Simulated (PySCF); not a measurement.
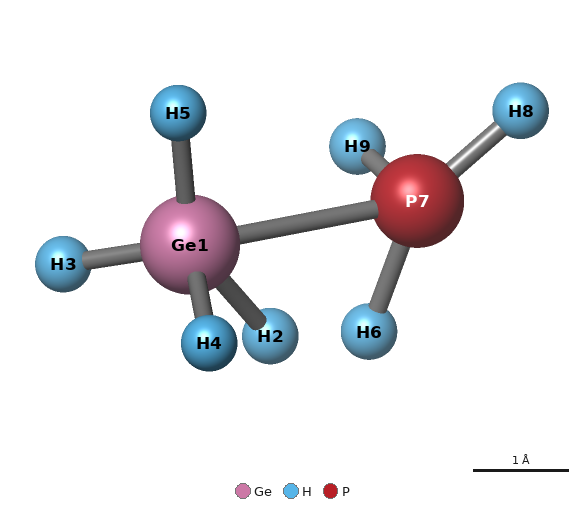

Orthographic view with a scale bar. The computed structure is the end point of a PBE0-D4/def2-TZVP saddle-point search.

Give an XYZ file in the frame of the picture: x to the right, y up, z towards the viewer, origin at the mean of the atomic positions.

```xyz
9
GeH7P
Ge  -1.02  -0.13   0.63
H   -0.17  -1.10  -0.73
H   -2.37  -0.34  -0.11
H   -0.82  -1.18   1.73
H   -1.15   1.27   1.28
H    0.88  -1.05  -0.90
P    1.39   0.33  -0.25
H    2.49   1.29  -0.29
H    0.76   0.91  -1.37
```

Run time: the run behind this (9 atoms in its input) needed 50 s of wall time on 4 threads of Arm Neoverse V2. The host was shared, so the time is rough.
